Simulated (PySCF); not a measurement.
**Run report: C3H7BrO, NMR shielding calculation**

- system: C3H7BrO (3-bromo-1-propanol), SMILES OCCCBr
- method: GIAO B3LYP/pcSseg-1 NMR shielding, non-relativistic, gas phase (PySCF 2.14.0)

The geometry comes from this level: GFN2-xTB, MD frame at 10029 fs, 300 K. Figures and captions count atoms from 1; the log counts them from 0 in places.

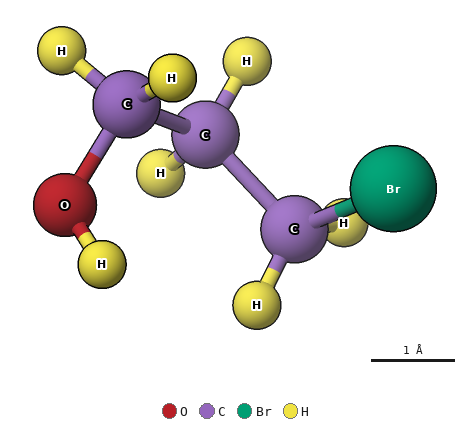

Figure 1. The structure as given in the input (ball-and-stick view, seen at a tilt).

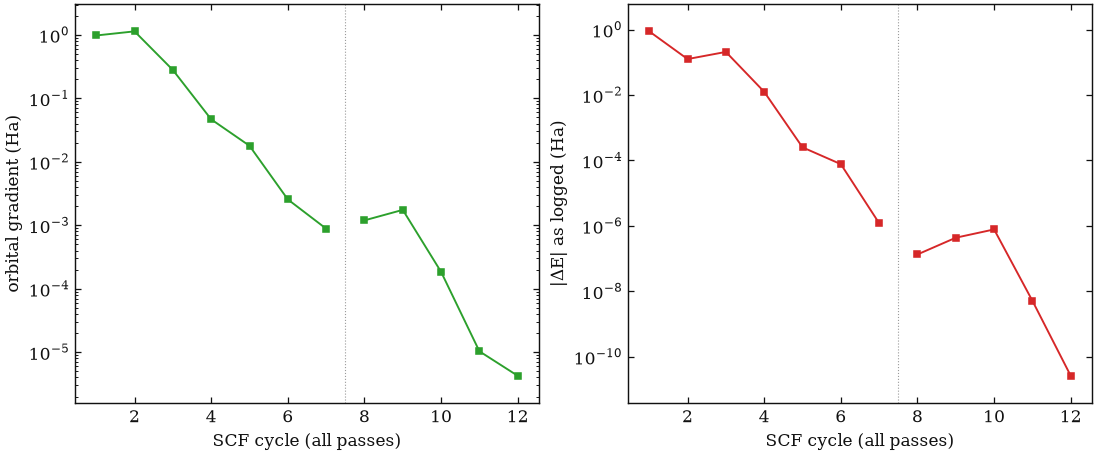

Figure 2. Convergence of the self-consistent field: orbital gradient and size of the energy change against the SCF cycle. The dotted line marks the change from a coarse to the final integration grid. The first 7 cycles use a coarse grid, the final grid takes over at cycle 8, and the field converges after 12 cycles in all.

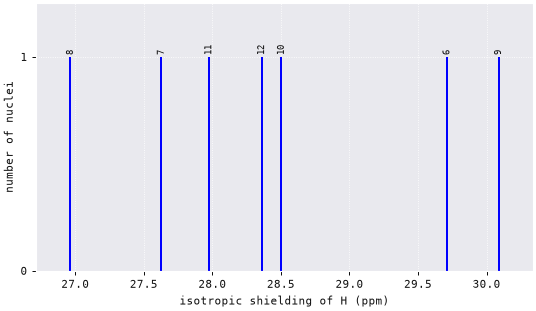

Figure 3. Isotropic shieldings of the hydrogen nuclei in this fixed geometry, labelled by atom number; shielding grows to the right, so chemical shift grows to the left. The least shielded is H8 (27.0 ppm), the most shielded H9 (30.1 ppm).

The input that produced these results follows, with the program's output.

The input
```
{"job": {"kind": "nmr", "xc": "B3LYP", "basis": "pcSseg-1", "pop": false}, "charge": 0, "multiplicity": 1}
O     -1.337539     1.033752    -1.245250
C     -1.062018     1.700568     0.001117
C     -2.435187     1.572842     0.690340
C     -3.699564     2.322801     0.066705
Br    -3.388452     4.237850     0.054979
H     -1.806068     1.592501    -1.926920
H     -0.342596     1.010050     0.408421
H     -0.742490     2.761116    -0.066499
H     -2.342397     1.856902     1.729216
H     -2.847958     0.509629     0.637050
H     -4.444387     2.186285     0.823920
H     -3.887206     2.012149    -0.932077
```

The first line tells a small driver script what to run in PySCF; the rest is the geometry in Å.

Run as:
```bash
OMP_NUM_THREADS=1 python <driver script> task.json out
```

The program's output
```
coarse grid: 45360 points
cycle   1  E = -2767.5305463031  dE = -8.813e-01  |g| = 9.766e-01  |ddm| = 2.955e+00
cycle   2  E = -2767.4052822578  dE =  1.253e-01  |g| = 1.134e+00  |ddm| = 1.499e+00
cycle   3  E = -2767.6126280682  dE = -2.073e-01  |g| = 2.792e-01  |ddm| = 1.208e+00
cycle   4  E = -2767.6251281625  dE = -1.250e-02  |g| = 4.662e-02  |ddm| = 1.806e-01
cycle   5  E = -2767.6253792001  dE = -2.510e-04  |g| = 1.786e-02  |ddm| = 4.498e-02
cycle   6  E = -2767.6254559592  dE = -7.676e-05  |g| = 2.553e-03  |ddm| = 1.770e-02
cycle   7  E = -2767.6254571609  dE = -1.202e-06  |g| = 8.835e-04  |ddm| = 2.718e-03
final grid: 95512 points
cycle   8  E = -2767.6254074893  dE =  1.332e-07  |g| = 1.194e-03  |ddm| = 1.963e-03
cycle   9  E = -2767.6254070569  dE =  4.324e-07  |g| = 1.747e-03  |ddm| = 2.303e-03
cycle  10  E = -2767.6254078320  dE = -7.750e-07  |g| = 1.842e-04  |ddm| = 1.446e-03
cycle  11  E = -2767.6254078370  dE = -5.088e-09  |g| = 1.033e-05  |ddm| = 1.600e-04
cycle  12  E = -2767.6254078371  dE = -2.592e-11  |g| = 4.247e-06  |ddm| = 1.520e-05
converged SCF energy = -2767.6254078371

GIAO shielding tensors (ppm)
atom      isotropic    diamagn.    paramagn.     s11        s22        s33       span
  0 O      277.498     390.218    -112.720    253.477    273.069    305.948     52.471
  1 C      114.737     240.050    -125.312     90.934     97.276    156.002     65.067
  2 C      127.639     246.858    -119.219    107.802    131.832    143.283     35.480
  3 C      139.807     247.191    -107.384     99.882    143.367    176.171     76.289
  4 Br    2392.834    3120.364    -727.530   1920.223   2235.925   3022.354   1102.131
  5 H       29.711      30.997      -1.285     21.951     28.887     38.296     16.345
  6 H       27.628      31.799      -4.171     22.759     27.117     33.007     10.248
  7 H       26.965      27.762      -0.797     23.321     27.824     29.749      6.429
  8 H       30.087      30.535      -0.448     25.440     29.858     34.964      9.524
  9 H       28.504      32.057      -3.553     23.866     26.417     35.229     11.363
 10 H       27.974      26.413       1.561     20.819     27.343     35.761     14.942
 11 H       28.359      29.255      -0.896     22.716     27.067     35.294     12.578
```

Key numbers

| quantity | value |
| --- | --- |
| outcome | converged |
| total energy | −2767.625408 hartree |
| HOMO | −7.37 eV |
| LUMO | 0.02 eV |
| dipole moment | 0.79 D |
| isotropic shielding, O | 277.5 ppm |
| isotropic shielding, C | 114.7 to 139.8 ppm |
| isotropic shielding, Br | 2392.8 ppm |
| isotropic shielding, H | 27.0 to 30.1 ppm |
| hardware | 1 CPU thread, shared host |
| wall time | 13 s |
| peak memory | 0.81 GiB |

Remarks

Spin–orbit coupling is left out, which matters for the heavy atoms.

Hardware: one thread of Arm Neoverse V1. The machine was shared with other jobs.
